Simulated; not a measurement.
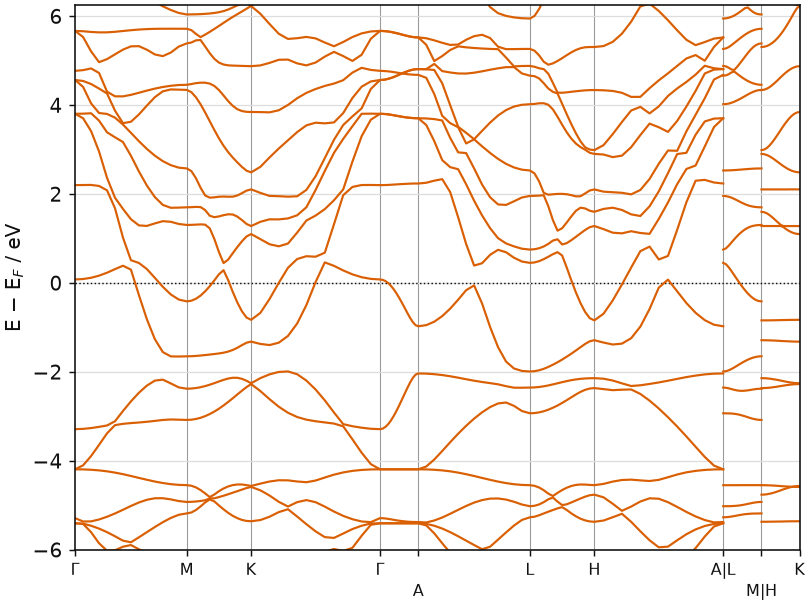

Band structure of Sn$_{2}$PbO$_{2}$, space group P3m1, 5 atoms in the cell. DFT PBE, scalar-relativistic, plane waves, PAW, no spin polarisation, 12×12×4 k mesh, 420 eV cutoff. Energies are counted from the Fermi level.

A metal: 2 bands cross the Fermi level along this path. At L the nearest levels lie 1.99 eV below and 0.45 eV above the Fermi level.

The structure is an invented one, so it need not be a known or stable phase. Spin-orbit coupling is left out, which matters for Pb.

The PBE single point behind this (5 atoms in its input) needed 3 min (wall time) on one thread of Intel Xeon Platinum 8259CL (Skylake/Cascade Lake), with a peak memory of 0.7 GiB. The host was shared, and the program was a development build.
